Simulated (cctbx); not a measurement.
# Structure factors of ZrRu: free atoms against the crystal

ZrRu in the cubic space group Pm3̄m, with a = 3.266 Å. Static structure factors of the conventional cell, from a density by PBE in GPAW (a 450 eV cutoff and 7 × 7 × 7 k-points), are set against those of free spherical atoms at the same places. The geometry is the one relaxed with PBE.

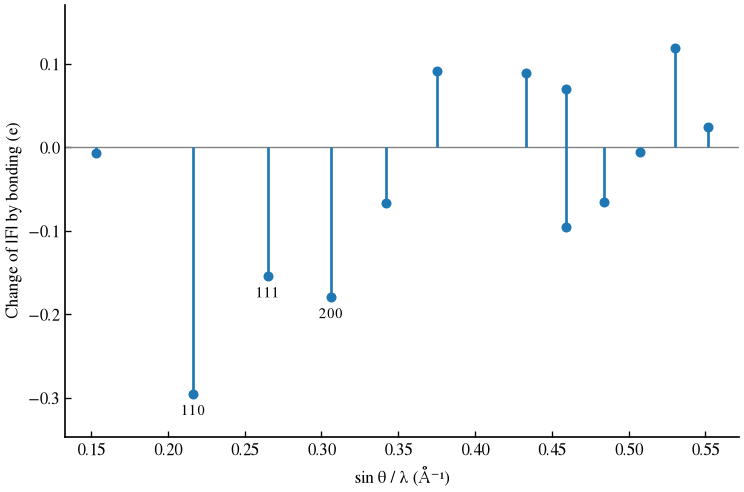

Among the reflections shown the largest change is on 110: |F| goes from 64.72 to 64.42 e, a change of −0.5 %.

| reflection | d (Å) | free atoms (e) | crystal (e) | change (e) |
| --- | --- | --- | --- | --- |
| 100 | 3.266 | 4.14 | 4.13 | −0.007 |
| 110 | 2.310 | 64.72 | 64.42 | −0.295 |
| 111 | 1.886 | 3.05 | 2.90 | −0.154 |
| 200 | 1.633 | 56.46 | 56.28 | −0.179 |
| 210 | 1.461 | 2.47 | 2.40 | −0.067 |
| 211 | 1.333 | 51.13 | 51.22 | 0.092 |
| 220 | 1.155 | 47.33 | 47.42 | 0.089 |
| 221 | 1.089 | 1.94 | 2.01 | 0.070 |

The structure is taken as given: this run doesn't tell whether it is the form that the compound takes at room conditions.

Unless a measurement is named, the values are calculated.

Measured cost of this study's runs, whether or not they are used above (ZrRu), on shared hosts:

| program | run | level | atoms | k-mesh | cutoff | hardware | wall time |
| --- | --- | --- | --- | --- | --- | --- | --- |
| GPAW | SCF and density | PBE | 2 | 7×7×7 | 450 eV | 4 MPI ranks of Arm Neoverse V2 | 5 s |
| cctbx | structure factors | – | – | – | – | 1 thread of Arm Neoverse V2 | 0.25 s |

Each time is that of one step. Some steps read the files of earlier runs, which need not all be listed here.
